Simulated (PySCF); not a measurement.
Atomic calculation, with input and output: Ra⁻

Ra⁻, configuration 1s2 2s2 2p6 3s2 3p6 3d10 4s2 4p6 4d10 4f14 5s2 5p6 5d10 6s2 6p6 6d1 7s2, multiplicity 2. Computed at this level: unrestricted PBE0, aug-cc-pVDZ-X2C, spin-free X2C-1e, Gaussian nucleus (PySCF).

### The input
```python
from pyscf import gto, scf, dft, mp, cc
import basis_set_exchange as bse
mol = gto.M(atom="Ra 0 0 0", charge=-1, spin=1, symmetry="D2h",
            basis=gto.basis.parse(bse.get_basis("aug-cc-pVDZ-X2C", elements=["Ra"], fmt="nwchem")),
            nucmod="G")
mf = dft.UKS(mol, xc="PBE0").sfx2c1e()
mf.irrep_nelec = {'Ag': (13, 13), 'B1g': (4, 3), 'B2g': (3, 3), 'B3g': (3, 3), 'Au': (1, 1), 'B1u': (7, 7), 'B2u': (7, 7), 'B3u': (7, 7)}
mf.kernel()
```

The script is an equivalent of what the driver set up; the driver started from orbitals of its own, so the log can be shorter than this script's would be, and it computed the properties (radii, ⟨L²⟩, response) afterwards. It held the occupations shell by shell, which the script's counts by irreducible representation don't always enforce.

### The program's output (extracts)
```
damping factor = 0
level_shift factor = 0
DIIS = <class 'pyscf.scf.diis.CDIIS'>
diis_start_cycle = 1
diis_space = 10
diis_damp = 0
SCF conv_tol = 1e-09
SCF conv_tol_grad = None
number electrons alpha = 45  beta = 44
XC functionals = PBE0
    C. Adamo and V. Barone.,  J. Chem. Phys. 110, 6158 (1999)
    M. Ernzerhof and G. E. Scuseria.,  J. Chem. Phys. 110, 5029 (1999)
cycle= 1 E= -24978.4434682215  delta_E= -0.00396  |g|= 0.0243  |ddm|= 1.31
cycle= 2 E= -24978.4444310768  delta_E= -0.000963  |g|= 0.0151  |ddm|= 0.926
cycle= 3 E= -24978.4450994816  delta_E= -0.000668  |g|= 0.00201  |ddm|= 0.285
cycle= 4 E= -24978.4451775881  delta_E= -7.81e-05  |g|= 0.000874  |ddm|= 0.133
cycle= 5 E= -24978.4451933849  delta_E= -1.58e-05  |g|= 0.000219  |ddm|= 0.0756
cycle= 6 E= -24978.4451941893  delta_E= -8.04e-07  |g|= 6.61e-05  |ddm|= 0.00715
cycle= 7 E= -24978.4451942703  delta_E= -8.1e-08  |g|= 2.85e-05  |ddm|= 0.00229
cycle= 8 E= -24978.4451942751  delta_E= -4.81e-09  |g|= 1.73e-06  |ddm|= 0.0019
cycle= 9 E= -24978.4451942751  delta_E= -4e-11  |g|= 1.76e-07  |ddm|= 9.9e-05
converged SCF energy = -24978.4451942751  <S^2> = 0.75873408  2S+1 = 2.0087151
```

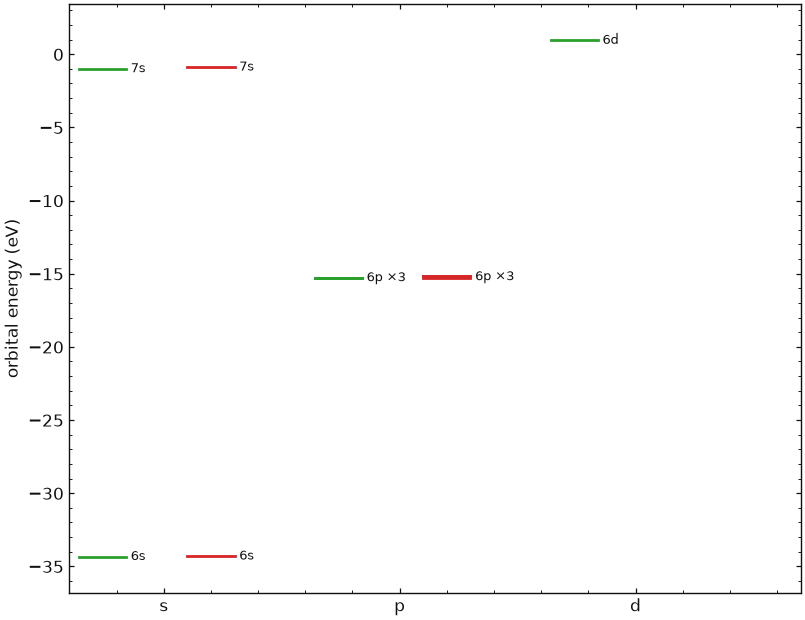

*Orbital energies of the mean field, from the top down to −34.3 eV, by angular momentum, α spin at the left of each column and β at the right; ×n counts the orbitals under one label.*

The highest filled orbital is 6d α at 0.975 eV, the lowest empty one p α at 1.27 eV. A filled level above zero isn't a property of the atom (see the remarks).

### Results in brief

```
      quantity                                        value
       outcome  converged; a filled orbital lies above zero
  total energy                          −24978.4452 hartree
          ⟨S²⟩                                        0.759
          ⟨L²⟩                                         6.03
SCF iterations                                            9
      hardware                    1 CPU thread, shared host
      CPU time                      4.3 s (integrals apart)
```

### Remarks

The highest filled orbital (6d, 0.975 eV) lies above zero. That is common for anions, where the functional's self-interaction leaves the outer electrons unbound; only the finite basis holds them, so such levels depend on it.
